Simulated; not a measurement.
**F₂Ga₂H₆N₂ (SMILES [F][GaH-]1[NH2+][GaH-]([F])[NH2+]1): density, localisation and related maps**

```yaml
atoms:
  - { symbol: F, position_ang: [-1.9585, 0.6525, 1.1661] }
  - { symbol: F, position_ang: [1.2245, -3.1584, 2.6679] }
  - { symbol: Ga, position_ang: [-1.5198, -0.5302, 2.4139] }
  - { symbol: Ga, position_ang: [0.7883, -1.9768, 1.4182] }
  - { symbol: N, position_ang: [-1.1990, -2.1794, 1.3297] }
  - { symbol: N, position_ang: [0.4675, -0.3262, 2.5003] }
  - { symbol: H, position_ang: [-2.3333, -0.6331, 3.7348] }
  - { symbol: H, position_ang: [-1.6198, -2.1127, 0.4023] }
  - { symbol: H, position_ang: [-1.5105, -3.0596, 1.7418] }
  - { symbol: H, position_ang: [1.6036, -1.8760, 0.0982] }
  - { symbol: H, position_ang: [0.8891, -0.3910, 3.4274] }
  - { symbol: H, position_ang: [0.7777, 0.5535, 2.0864] }
```

Geometry: PBE0-D4/def2-SVP.

These are results of isolated molecule in a Gaussian basis; Kohn-Sham density functional theory, functional PBE0, not measurements.

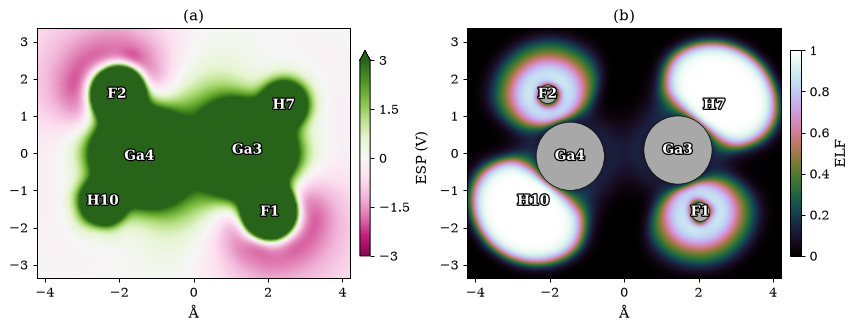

Figure 1. (a) molecular electrostatic potential; (b) electron localisation function on the plane of atoms F1, Ga3 and H7. Grey discs cover the atomic cores in the ELF map.

### What do the fields say about this system?

- The section cuts through F, Ga and H sites.
- Ga–F (1.77 Å): the ELF peaks at about 0.80 in the valence shell of F, 0.5 Å from its nucleus, and is about 0.15 at the midpoint.
- Ga–H (1.55 Å): the ELF climbs to about 1 towards the hydrogen.
- The ELF also peaks beside F1 and F2, away from the bonds: lone-pair regions.
- In this plane, outside the dense part of the molecule, the potential is most negative (−2.0 V) near F1 and F2.

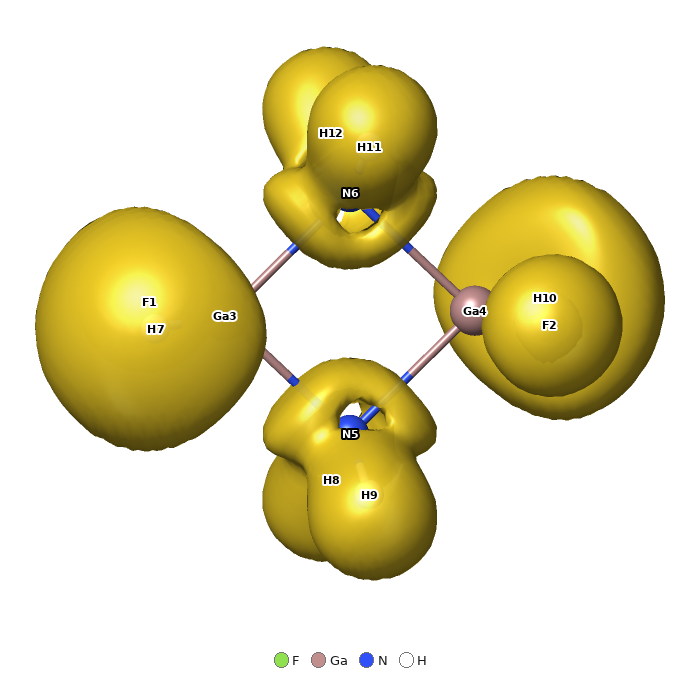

Figure 2. Isosurface of the ELF at 0.75 (yellow), seen across its widest extent. Only the valence region is drawn (cores and ρ < 0.01 e/Å³ removed).

### What do the ELF domains correspond to?

The surface consists of two regions around hydrogen nuclei, two regions wrapped around F (the valence shell of each) and two joined regions spread over several atoms (H, N), in which their bonds and any lone pairs are merged.


 Ga–N (2.00 Å): the ELF peaks at about 0.90 in the valence shell of N, 0.7 Å from its nucleus, and is about 0.35 at the midpoint.

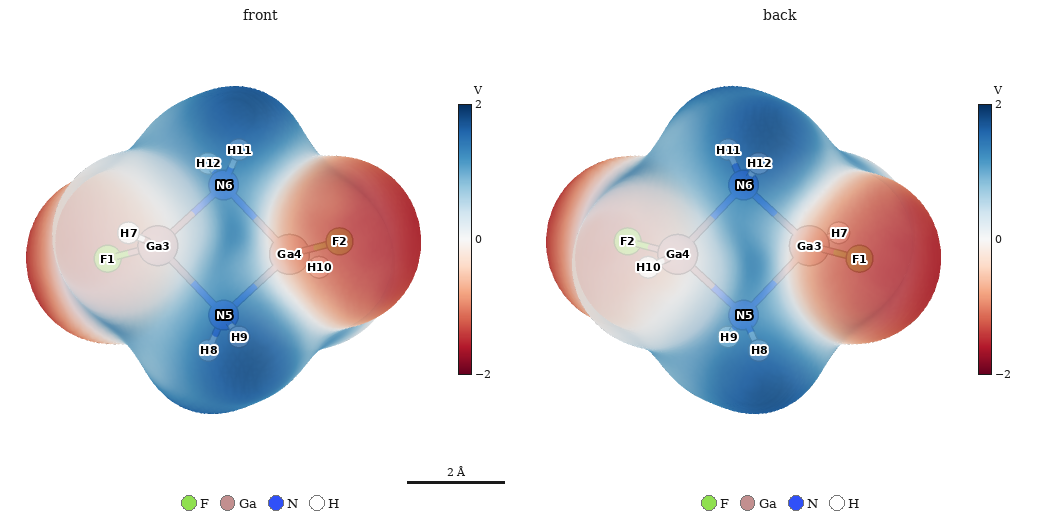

Figure 3. The electrostatic potential painted on the density surface at 0.001 e/bohr³, seen from the front and from behind; the colour scale runs from red (negative) to blue (positive).

### Where is the surface potential most negative and most positive?

The most negative region (about −1.5 V, or −35 kcal/mol for a unit charge) lies over F1 and F2, the most positive (about +1.7 V, or +39 kcal/mol for a unit charge) over H8, H9, H11 and H12.

Cost: the run behind this (12 atoms in its input) needed 14 s on 2 threads of Arm Neoverse V1. Command: `dft run input.yaml --threads 2 --pin off --max-ram 6090MiB --events-out events.jsonl --progress --plain --runs-dir runs`. The host was shared, and the program was a development build.
